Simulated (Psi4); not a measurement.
# GeSiH5 (SMILES [SiH2][GeH3]): UPBE/aug-cc-pVDZ

What is the vertical ionisation energy of GeSiH5 at UPBE/aug-cc-pVDZ? Input form: a Python script.

The results are computed with Psi4 1.11.

### 1 The structure to begin with

GeSiH5 has 7 atoms, charge 0, and is taken as a doublet. As SMILES, `[SiH2][GeH3]`. The shape is that of a PBE0-D4/def2-TZVP optimisation.

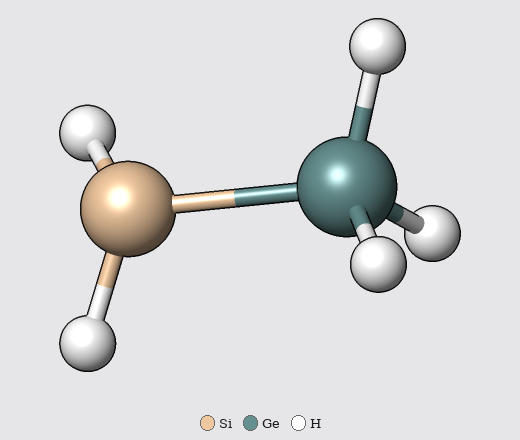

The structure, seen from a chosen angle (silicon light orange, germanium teal, hydrogen white).

### 2 A single-point energy at UPBE/aug-cc-pVDZ

Contents of run.py:

```python
import psi4

psi4.set_memory('1600 MB')
psi4.set_num_threads(1)
psi4.set_output_file('output.dat', False)

mol = psi4.geometry("""
0 2
Si    -0.094700    -1.423600    -0.163400
Ge     0.288700     0.914700    -0.097700
H      0.173200    -2.103400     1.133900
H     -1.456400    -1.784700    -0.645400
H      0.037100     1.517100    -1.489000
H     -0.633800     1.622900     0.913200
H      1.746900     1.189100     0.302700
units angstrom
symmetry c1
""")

psi4.set_options({
    'basis': 'aug-cc-pVDZ',
    'reference': 'uks',
    'puream': True,
    'scf_type': 'pk',
    'dft_radial_points': 99,
    'dft_spherical_points': 590,
    'maxiter': 100,
})

e = psi4.energy('pbe')
print(f'pbe energy: {e:.10f} Eh')
for k, v in sorted(psi4.core.scalar_variables().items()):
    print(f'{k:45s} {v:18.10f}')
```

The run is started by

```bash
python run.py
```

output.dat:

```text
[...]
  Running in c1 symmetry.
[...]
  Nuclear repulsion =  161.873842239471173
[...]
  Multiplicity = 2
[...]
  Nalpha       = 26
  Nbeta        = 25
[...]
    Number of basis functions: 108
[...]
   @UKS iter   1: -2367.95517517649250   -2.43941e+00   1.23909e-02 ADIIS/DIIS
[...]
   @UKS iter   9: -2368.92929802939761   -2.67983e-08   4.01829e-07 DIIS
[...]
   @S^2 Observed:                7.532265496E-01
[...]
    Orbital Energies [Eh]
    ---------------------
    Alpha Occupied:
       1A   -397.103626     2A    -65.440342     3A    -49.212956
       4A    -43.827482     5A    -43.827150     6A    -43.827133
       7A     -5.994465     8A     -5.071891     9A     -4.209212
      10A     -4.208400    11A     -4.208381    12A     -3.486768
      13A     -3.481905    14A     -3.481620    15A     -1.110646
      16A     -1.110522    17A     -1.109893    18A     -1.108238
      19A     -1.108095    20A     -0.527821    21A     -0.459253
      22A     -0.328640    23A     -0.313982    24A     -0.302353
      25A     -0.276650    26A     -0.191787
    Alpha Virtual:
[...]
  @UKS Final Energy: -2368.92929802939761
   => Energetics <=
    Nuclear Repulsion Energy =            161.8738422394711733
    One-Electron Energy =               -3620.2293811269091748
    Two-Electron Energy =                1190.6230180110896981
    DFT Exchange-Correlation Energy =    -101.1967771530495384
    Empirical Dispersion Energy =           0.0000000000000000
    VV10 Nonlocal Energy =                  0.0000000000000000
    Total Energy =                      -2368.9292980293976143
  UHF NO Occupations:
  HONO-2 :   24  A 1.9996757
  HONO-1 :   25  A 1.9990399
[...]
 Multipole Moments:
 ------------------------------------------------------------------------------------
     Multipole            Electronic (a.u.)      Nuclear  (a.u.)        Total (a.u.)
 ------------------------------------------------------------------------------------
 L = 1.  Multiply by 2.5417464519 to convert [e a0] to [Debye]
 Dipole X            :          2.0206002           -2.0235143           -0.0029141
 Dipole Y            :          6.9897930           -6.9605561            0.0292368
 Dipole Z            :         -0.6004095            0.6092153            0.0088058
 Magnitude           :                                                    0.0306729
[...]
```

Standard output:

```text
pbe energy: -2368.9292980294 Eh
CURRENT ENERGY                                  -2368.9292980294
CURRENT REFERENCE ENERGY                        -2368.9292980294
DD SOLVATION ENERGY                                 0.0000000000
DFT FUNCTIONAL TOTAL ENERGY                     -2368.9292980294
DFT TOTAL ENERGY                                -2368.9292980294
DFT VV10 ENERGY                                     0.0000000000
DFT XC ENERGY                                    -101.1967771530
GRID ELECTRONS ALPHA                               26.0000004574
GRID ELECTRONS BETA                                25.0000000373
GRID ELECTRONS TOTAL                               51.0000004947
NUCLEAR REPULSION ENERGY                          161.8738422395
ONE-ELECTRON ENERGY                             -3620.2293811269
PCM POLARIZATION ENERGY                             0.0000000000
PE ENERGY                                           0.0000000000
SCF ITERATION ENERGY                            -2368.9292980294
SCF ITERATIONS                                      9.0000000000
SCF TOTAL ENERGY                                -2368.9292980294
TWO-ELECTRON ENERGY                              1190.6230180111
XC GRID RADIAL POINTS                              99.0000000000
XC GRID SPHERICAL POINTS                          590.0000000000
XC GRID TOTAL POINTS                           394122.0000000000
```

Run time: 26 s. Hardware: 1 thread of AMD EPYC 9R45 (Zen 5), shared host; peak memory 0.82 GiB.

### 3 The singlet cation

Contents of run.py:

```python
import psi4

psi4.set_memory(1600000000)
psi4.set_num_threads(1)
psi4.set_output_file('geh5si.out', False)

mol = psi4.geometry("""
1 1
Si    -0.094700    -1.423600    -0.163400
Ge     0.288700     0.914700    -0.097700
H      0.173200    -2.103400     1.133900
H     -1.456400    -1.784700    -0.645400
H      0.037100     1.517100    -1.489000
H     -0.633800     1.622900     0.913200
H      1.746900     1.189100     0.302700
units angstrom
symmetry c1
""")

psi4.set_options({
    'basis': 'aug-cc-pVDZ',
    'puream': True,
    'scf_type': 'pk',
    'dft_radial_points': 99,
    'dft_spherical_points': 590,
})

result, w = psi4.energy("PBE", molecule=mol, return_wfn=True)
print(f'total energy {result:.8f} hartree = {result * 27.211386:.5f} eV')
```

The run is started by

```bash
python run.py
```

geh5si.out:

```text
[...]
  Running in c1 symmetry.
[...]
  Nuclear repulsion =  161.873842239471173
[...]
  Multiplicity = 1
[...]
  Nalpha       = 25
  Nbeta        = 25
[...]
    Number of basis functions: 108
[...]
   @RKS iter   1: -2367.68547783819849   -2.16971e+00   1.22626e-02 DIIS/ADIIS
[...]
   @RKS iter  10: -2368.62514724420680   -1.00971e-07   2.89364e-07 DIIS
[...]
    Orbital Energies [Eh]
    ---------------------
    Doubly Occupied:
       1A   -397.308168     2A    -65.731739     3A    -49.417537
       4A    -44.032746     5A    -44.031550     6A    -44.031226
       7A     -6.198750     8A     -5.357584     9A     -4.415924
      10A     -4.411941    11A     -4.410842    12A     -3.777607
      13A     -3.764831    14A     -3.764654    15A     -1.316047
      16A     -1.315771    17A     -1.314202    18A     -1.311423
      19A     -1.310871    20A     -0.746359    21A     -0.677139
      22A     -0.554753    23A     -0.512514    24A     -0.491295
      25A     -0.490222
[...]
  @RKS Final Energy: -2368.62514724420680
   => Energetics <=
    Nuclear Repulsion Energy =            161.8738422394711733
    One-Electron Energy =               -3608.8322255908979059
    Two-Electron Energy =                1179.2536618695053221
    DFT Exchange-Correlation Energy =    -100.9204257622855323
    Empirical Dispersion Energy =           0.0000000000000000
    VV10 Nonlocal Energy =                  0.0000000000000000
    Total Energy =                      -2368.6251472442068007
[...]
 Multipole Moments:
 ------------------------------------------------------------------------------------
     Multipole            Electronic (a.u.)      Nuclear  (a.u.)        Total (a.u.)
 ------------------------------------------------------------------------------------
 L = 1.  Multiply by 2.5417464519 to convert [e a0] to [Debye]
 Dipole X            :          1.7672359           -2.0235143           -0.2562784
 Dipole Y            :          5.0907517           -6.9605561           -1.8698044
 Dipole Z            :         -0.7043948            0.6092153           -0.0951795
 Magnitude           :                                                    1.8896842
[...]
```

The script printed:

```text
total energy -2368.62514724 hartree = -64453.57317 eV
```

Wall time 25 s (1 thread of AMD EPYC 9R45 (Zen 5), shared host); peak memory 0.82 GiB.

### 4 Summary of results

At UPBE/aug-cc-pVDZ:

| quantity | value |
| --- | --- |
| doublet GeSiH5: total energy | -2368.92930 Eh |
| doublet GeSiH5: dipole moment | 0.08 D |
| doublet GeSiH5: HOMO energy (highest over α and β) | -5.22 eV |
| doublet GeSiH5: LUMO energy (lowest over α and β) | -3.62 eV |
| doublet GeSiH5: ⟨S²⟩ | 0.753 |
| singlet cation: total energy | -2368.62515 Eh |
| singlet cation: HOMO energy | -13.34 eV |
| singlet cation: LUMO energy | -11.16 eV |
| singlet cation: HOMO–LUMO gap | 2.18 eV |
| vertical ionisation energy (to the singlet cation) | 8.276 eV |

In words: Removing an electron at fixed nuclei costs 8.28 eV (191 kcal/mol). Only the singlet of the ionised species was computed; a triplet could lie lower.
